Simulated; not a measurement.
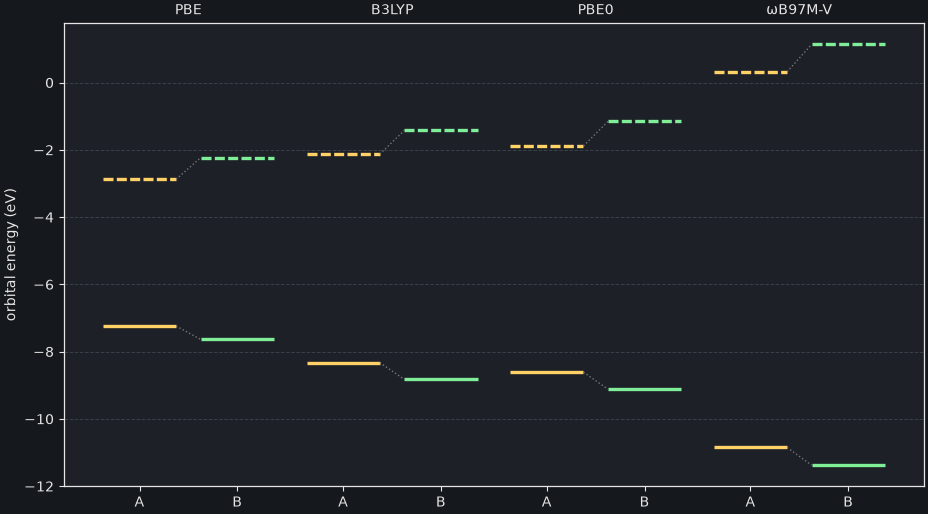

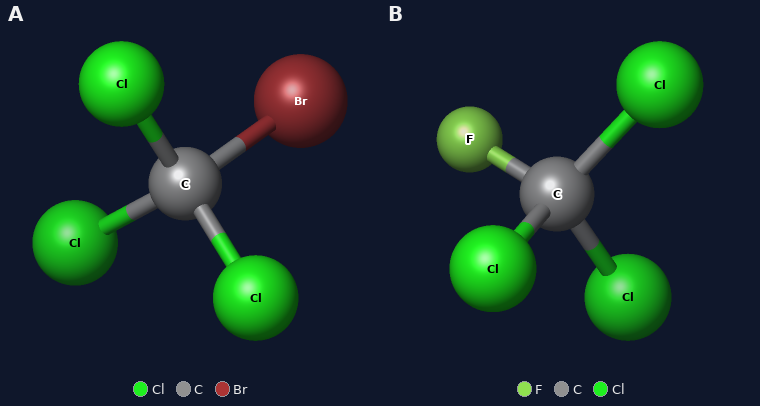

One change: A, CBrCl₃ (SMILES ClC(Cl)(Cl)Br), becomes B, CCl₃F (SMILES FC(Cl)(Cl)Cl). Br on C is replaced by F. HOMO (solid) and LUMO (dashed) computed in def2-TZVPP at PBE0-D4/def2-TZVP geometries, both minima by their frequencies, gas phase. Empty levels above zero depend strongly on the basis.

What does the change do to HOMO and LUMO?

Answer. PBE: the HOMO falls by 0.40 eV, the LUMO rises by 0.64 eV, and the separation goes from 4.36 to 5.41 eV. B3LYP: the HOMO falls by 0.50 eV, the LUMO rises by 0.70 eV, and the separation goes from 6.20 to 7.40 eV. PBE0: the HOMO falls by 0.50 eV, the LUMO rises by 0.73 eV, and the separation goes from 6.73 to 7.96 eV. ωB97M-V: the HOMO falls by 0.53 eV, the LUMO rises by 0.81 eV, and the separation goes from 11.17 to 12.51 eV.

Do the functionals agree on the effect?

Answer. They agree on the direction for both levels; the HOMO shift lies between −0.53 and −0.40 eV and the LUMO shift between 0.64 and 0.81 eV, while the separations themselves differ by up to 7.1 eV between functionals.
